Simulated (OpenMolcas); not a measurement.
# A workflow on C4H12Ge (SMILES CC(C)C[GeH3]), part 3 of 4

OpenMolcas 26.06. The steps go on from the part before.

## Step 5: The energy along one coordinate at SC-NEVPT2(2,2)/ANO-RCC-VDZ (DKH2, RICD fitting, pt2 variant SC-NEVPT2) (run 4)

Input file step4.input:

```
>>> EXPORT MOLCAS_PRINT=2
>>> COPY $CurrDir/step2.RasOrb $Project.RasOrb
>>> ForEach K in (1, 2, 3, 4, 5, 6, 7, 8, 9)

&gateway
  coord=$CurrDir/point$K.xyz
  basis=ANO-RCC-VDZ
  group=NoSym
  ricd

&seward

&rasscf
  fileorb=$Project.RasOrb
  spin=1
  nactel=2 0 0
  inactive=33
  ras2=2
  orblisting=Nothing
  orbappear=Compact

&caspt2
  sc-nevpt2
  frozen=13
>>> EndDo
```

Started as:

```console
$ export MOLCAS_MEM=1860
$ pymolcas step4.input > step4.log
```

What it wrote:

```text
--- Start Module: gateway ---

                                              &GATEWAY

                       available to each process: 1.9 GB of memory, 1 thread

++    Symmetry information:
      ---------------------

                    Character Table for C1

                             E
                    a        1  x, y, xy, Rz, z, xz, Ry, yz, Rx, I
--

++    Basis set information:
      ----------------------

      Basis set label: C.ANO-RCC...3S2P.

      Electronic valence basis set:
      ------------------
      Associated Effective Charge   6.000000 au
      Associated Actual Charge      6.000000 au
      Nuclear Model: Point charge

      Shell  nPrim  nBasis  Cartesian Spherical Contaminant
         s      14       3        X
         p       9       2        X

      Basis set label: GE.ANO-RCC...5S4P1D.

      Electronic valence basis set:
      ------------------
      Associated Effective Charge  32.000000 au
      Associated Actual Charge     32.000000 au
      Nuclear Model: Point charge

      Shell  nPrim  nBasis  Cartesian Spherical Contaminant
         s      20       5        X
         p      17       4        X
         d      11       1                 X

      Basis set label: H.ANO-RCC...2S.

      Electronic valence basis set:
      ------------------
      Associated Effective Charge   1.000000 au
      Associated Actual Charge      1.000000 au
      Nuclear Model: Point charge

      Shell  nPrim  nBasis  Cartesian Spherical Contaminant
         s       8       2        X
--

++    Molecular structure info:
      -------------------------

                    ************************************************
                    **** Cartesian Coordinates / bohr, angstrom ****
                    ************************************************

     Center  Label                x              y              z                     x              y              z
        1      C1              -2.104947       0.205561       2.115195             -1.113890       0.108778       1.119313
        2      C2               0.551592      -0.057773       1.045345              0.291890      -0.030572       0.553173
        3      C3               1.845903      -2.395005       2.116045              0.976810      -1.267382       1.119763
[... 13 lines of this table left out ...]
       17      H17              0.348295       5.278965      -2.257008              0.184310       2.793508      -1.194357

                    *************************************************
                    **** InterNuclear Distances / bohr, angstrom ****
                    *************************************************

     Atom centers         bohr        angstrom
    6 H6        1 C1      1.859491        0.984000
    7 H7        1 C1      2.064907        1.092702
   11 H11       3 C3      2.065296        1.092908
[... 67 lines of this table left out ...]
    6 H6        5 GE5     5.620377        2.974175
--

            Nuclear Potential Energy            358.02230929 au

--- Stop Module: gateway /rc=_RC_ALL_IS_WELL_ ---
--- Module gateway spent 2 seconds ---

--- Start Module: seward ---

                                              &SEWARD

                       available to each process: 1.9 GB of memory, 1 thread

               SEWARD will generate:
                  Multipole Moment integrals up to order  2
                  Kinetic Energy integrals
                  Nuclear Attraction integrals (point charge)
                  One-Electron Hamiltonian integrals
                  Velocity integrals
                  Relativistic Douglas-Kroll-Hess integrals:
                    - Parametrization         : EXP
                    - DKH order of Hamiltonian: 2
                    - DKH order of Properties : 0
                         - multipole moment operators
                         - electric potential operators
                         - contact operators
                  Orbital angular momentum around ( -0.3598   1.4023  -1.6362 )
                  Velocity quadrupole around ( -0.3598   1.4023  -1.6362 )
                  Atomic mean-field integrals
                  RI decomposed two-electron repulsion integrals stored Cholesky style
                   - acCD auxiliary basis
                   - CD Threshold:   1.00E-04

                   Integrals are discarded if absolute value <: 1.00E-14
                   Integral cutoff threshold is set to       <: 1.00E-16

            Nuclear Potential Energy            358.02230929 au

      Basis set specifications :
      Symmetry species         a
      Basis functions           82

--- Stop Module: seward /rc=_RC_ALL_IS_WELL_ ---
--- Module seward spent 2 seconds ---

--- Start Module: rasscf ---

                                              &RASSCF

                       available to each process: 1.9 GB of memory, 1 thread

      Header of the ONEINT file:
      --------------------------

      OrdInt status: non-squared

      Cartesian coordinates in angstrom:
      -----------------------------------------------------
      No.  Label        X            Y            Z
      -----------------------------------------------------
       1   C1        -1.11389000   0.10877800   1.11931300
       2   C2         0.29189000  -0.03057200   0.55317300
       3   C3         0.97681000  -1.26738200   1.11976300
[... 13 lines of this table left out ...]
      17   H17        0.18431000   2.79350800  -1.19435700
      -----------------------------------------------------
      Nuclear repulsion energy =  358.02230929

++    Wave function specifications:
      -----------------------------

[... 64 lines left out ...]
                                         RASSCF iterations: Energy and convergence statistics
[... 23 lines left out ...]
      conf/sym  11     Coeff  Weight
[... 24 lines left out ...]
      Final state energy(ies):
[... 107 lines left out ...]
      Spin density orbitals for root   1 are written to the SPDORB.1 file
[... 93 lines left out ...]
      Reference energy:       -2255.4770813688
[... 16 lines left out ...]
      Total energy:           -2255.8961482609
[... 250 lines left out ...]
      Convergence after  9 iterations
[... 16 lines left out ...]
      Natural orbitals and occupation numbers for root  1
[... 23 lines left out ...]
::    RASSCF root number  1 Total energy:  -2255.48808549
[... 116 lines left out ...]
 ###    WARNING: User changed nr of frozen orbitals.                         ###
[... 84 lines left out ...]
      Total energy:           -2255.9075977808
[... 15 lines left out ...]
      Reference weight:           0.85621
[... 256 lines left out ...]
      Note: transformation to natural orbitals
[... 12 lines left out ...]
      *                                                    Final results                                                     *
[... 20 lines left out ...]
      Von Neumann Entropy (Root   1) =  0.10051
[... 161 lines left out ...]
      Imaginary shift                            0.00
[... 40 lines left out ...]
      Reference weight:           0.85571
[... 27 lines left out ...]
::    SC-NEVPT2 Root  1     Total energy:  -2255.90378041
[... 245 lines left out ...]
      printout of CI-coefficients larger than  0.05 for root  1
[... 12 lines left out ...]
++    Final optimization conditions:
[... 51 lines left out ...]
      Dipole Moment (debye):
[... 145 lines left out ...]
 Compute H0 matrices for state    1
[... 29 lines left out ...]
  FINAL SC-NEVPT2 RESULT:
[... 175 lines left out ...]
      Nuclear repulsion energy =  356.26678462
[... 91 lines left out ...]
      energy=   -2255.431285
[... 15 lines left out ...]
      RASSCF energy for state  1                  -2255.43128536
[... 116 lines left out ...]
      Natural orbitals for root   1 are written to the RASORB.1 file
[... 92 lines left out ...]
  FINAL PC-NEVPT2 RESULT:
[... 15 lines left out ...]
      Reference energy:       -2255.4312853611
[... 242 lines left out ...]
                                         RASSCF iterations: Energy and convergence statistics
[... 23 lines left out ...]
      conf/sym  11     Coeff  Weight
[... 24 lines left out ...]
      Final state energy(ies):
[... 107 lines left out ...]
      Spin density orbitals for root   1 are written to the SPDORB.1 file
[... 93 lines left out ...]
      Reference energy:       -2255.3925360783
[... 16 lines left out ...]
      Total energy:           -2255.8109823151
[... 250 lines left out ...]
      Convergence after  9 iterations
[... 16 lines left out ...]
      Natural orbitals and occupation numbers for root  1
[... 23 lines left out ...]
::    RASSCF root number  1 Total energy:  -2255.35885502
[... 116 lines left out ...]
 ###    WARNING: User changed nr of frozen orbitals.                         ###
[... 84 lines left out ...]
      Total energy:           -2255.7758346390
[... 15 lines left out ...]
      Reference weight:           0.85508
[... 256 lines left out ...]
      Note: transformation to natural orbitals
[... 12 lines left out ...]
      *                                                    Final results                                                     *
[... 20 lines left out ...]
      Von Neumann Entropy (Root   1) =  0.83692
[... 161 lines left out ...]
      Imaginary shift                            0.00
[... 40 lines left out ...]
      Reference weight:           0.85590
[... 27 lines left out ...]
::    SC-NEVPT2 Root  1     Total energy:  -2255.75058093
[... 245 lines left out ...]
      printout of CI-coefficients larger than  0.05 for root  1
[... 12 lines left out ...]
++    Final optimization conditions:
[... 51 lines left out ...]
      Dipole Moment (debye):
[... 26 lines left out ...]
      Total       -0.2011  -0.0273  -0.2827  -0.3731   0.3869  -0.0046   0.0923   0.0883   0.0826   0.0899

                   H11      H12      H13      H14      H15      H16      H17
      Nuclear      1.0000   1.0000   1.0000   1.0000   1.0000   1.0000   1.0000
      Electronic  -0.9032  -0.9080  -0.9020  -0.9051  -1.0798  -1.0746  -1.0785

      Total        0.0968   0.0920   0.0980   0.0949  -0.0798  -0.0746  -0.0785
--

      Natural Bond Order analysis for root number:  1

++    Natural Bond Order analysis
      ---------------------------
      Based on LoProp computed density
      -------------------------------------------------------------------------------------
      Atom A       Atom B       Bond Order
      -------------------------------------------------------------------------------------
      NBO located      0.999 non-bonded electrons on atom C1
      NBO located      1.000 non-bonded electrons on atom C2
      NBO located      0.999 non-bonded electrons on atom C3
      NBO located      1.000 non-bonded electrons on atom C4
      NBO located      0.917 non-bonded electrons on atom C4
      NBO located      1.007 non-bonded electrons on atom GE5
      NBO located      0.997 non-bonded electrons on atom GE5
      NBO located      1.002 non-bonded electrons on atom GE5
      NBO located      1.002 non-bonded electrons on atom GE5
      NBO located      1.002 non-bonded electrons on atom GE5
      NBO located      0.998 non-bonded electrons on atom GE5
      NBO located      0.998 non-bonded electrons on atom GE5
      NBO located      0.999 non-bonded electrons on atom GE5
      NBO located      1.000 non-bonded electrons on atom GE5
      NBO located      1.000 non-bonded electrons on atom GE5
      NBO located      1.000 non-bonded electrons on atom GE5
      NBO located      1.000 non-bonded electrons on atom GE5
      NBO located      1.000 non-bonded electrons on atom GE5
      NBO located      1.000 non-bonded electrons on atom GE5
      The remaining   19.302 electrons are to be considered as diffuse
--

--

      Average orbitals are written to the RASORB file
      Natural orbitals for root   1 are written to the RASORB.1 file
      Spin density orbitals for root   1 are written to the SPDORB.1 file

--- Stop Module: rasscf /rc=_RC_ALL_IS_WELL_ ---
--- Module rasscf spent 2 seconds ---

--- Start Module: caspt2 ---

                                              &CASPT2

                       available to each process: 1.9 GB of memory, 1 thread

 ###############################################################################
 ###    WARNING: User changed nr of frozen orbitals.                         ###
 ###############################################################################

++    Wave function specifications:
      -----------------------------

      Number of closed shell electrons          40
      Number of electrons in active shells       2
      Max number of holes in RAS1 space          0
      Max number of electrons in RAS3 space      0
      Number of inactive orbitals               20
      Number of active orbitals                  2
      Number of secondary orbitals              47
      Spin quantum number                      0.0
      State symmetry                             1
      Number of CSFs                             3
      Number of CASSCF root(s) available         1
      NEVPT2 state passed to geometry opt.       1
      A file JOBMIX will be created
      This is a CASSCF or RASSCF reference function
--

++    Orbital specifications:
      -----------------------

      Symmetry species                           1
                                                 a
      Frozen orbitals                           13
      Inactive orbitals                         20
      Active orbitals                            2
      Secondary orbitals                        47
      Deleted orbitals                           0
      Number of basis functions                 82
--

++    NEVPT2 specifications:
      ----------------------

      Type of calculation                        SS-NEVPT2
      Internal contraction for energies          partially and strongly contracted
                                                 (PC-NEVPT2 and SC-NEVPT2)
      Denominator threshold for SC-NEVPT2        1.00E-09
      Fock operator                              state-specific
      0th-order Hamiltonian                      DYALL
      IPEA shift                                 0.00
      Real shift                                 0.00
      Imaginary shift                            0.00
      The input orbitals will be transformed to quasi-canonical
--

--------------------------------------------------------------------------------
 Estimated memory requirements:
  POLY3 :                   250070
  RHS:                      742804
  SIGMA :                   723760
  PRPCTL:                        0
 Available workspace:    232486788

++ NEVPT2 computation for group   1

********************************************************************************
 Multi-State initialization phase begins for group   1
--------------------------------------------------------------------------------
********************************************************************************
 Compute H0 matrices for state    1
--------------------------------------------------------------------------------
--------------------------------------------------------------------------------
 H0 matrices have been computed.

********************************************************************************
  NEVPT2 EQUATION SOLUTION
--------------------------------------------------------------------------------

  Total nr of NEVPT2 parameters:
   Before reduction:      581571
   After  reduction:      573462

 Variance of |WF0>:       1.1081010080
-----------------------------------------------------------------------------------------------------------------------------

  FINAL PC-NEVPT2 RESULT:

      Reference energy:       -2255.3275729113
      E2 (Non-variational):      -0.4130078322
      E2 (Variational):          -0.4130078322
      Total energy:           -2255.7405807435
      Residual norm:              0.0000000000
      Reference weight:           0.85672

      Contributions to the PC-NEVPT2 correlation energy
      Active & Virtual Only:         -0.0000260113
      One Inactive Excited:          -0.0221191902
      Two Inactive Excited:          -0.3908626307

  FINAL SC-NEVPT2 RESULT:

      Reference energy:       -2255.3275729113
      E2 (Non-variational):      -0.4129731959
      E2 (Variational):          -0.4129731959
      Total energy:           -2255.7405461072
      Residual norm:              0.0000000000
      Reference weight:           0.85679

      Contributions to the SC-NEVPT2 correlation energy
      Active & Virtual only:         -0.0000260438
      One Inactive Excited:          -0.0220854369
      Two Inactive Excited:          -0.3908617151

   (Skip denominator check etc. with SC-NEVPT2 wavefunction)

   (Skipping property calculation,
    use PROP keyword to activate)
--

  Total SC-NEVPT2 energies:
::    SC-NEVPT2 Root  1     Total energy:  -2255.74054611

  A NEW JOBIPH FILE NAMED 'JOBMIX' IS PREPARED.
********************************************************************************
--- Stop Module: caspt2 /rc=_RC_ALL_IS_WELL_ ---

>>> END FOREACH

.##################.
.# Happy landing! #.
.##################.

    Timing: Wall=78.33 User=69.42 System=7.95
```

Run time: 79 s. Hardware: 1 thread of Intel Xeon Platinum 8488C (Sapphire Rapids), shared host; peak memory 0.24 GiB.

The scan, from its lowest point:

| H6–C1 (Å) | energy (kJ/mol) |
| --- | --- |
| 0.984 | 30.0 |
| 1.093 | 0.0 |
| 1.202 | 9.9 |
| 1.366 | 60.6 |
| 1.585 | 149.5 |
| 1.858 | 253.6 |
| 2.186 | 346.0 |
| 2.623 | 412.2 |
| 3.279 | 438.5 |

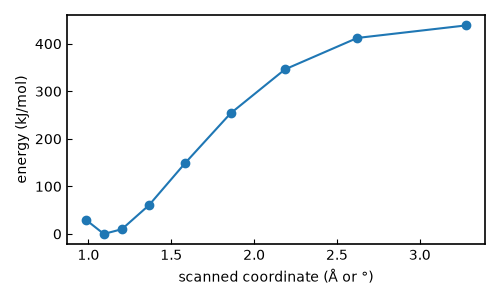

Energy along the scan.

(Part 3 of 4 ends here.)
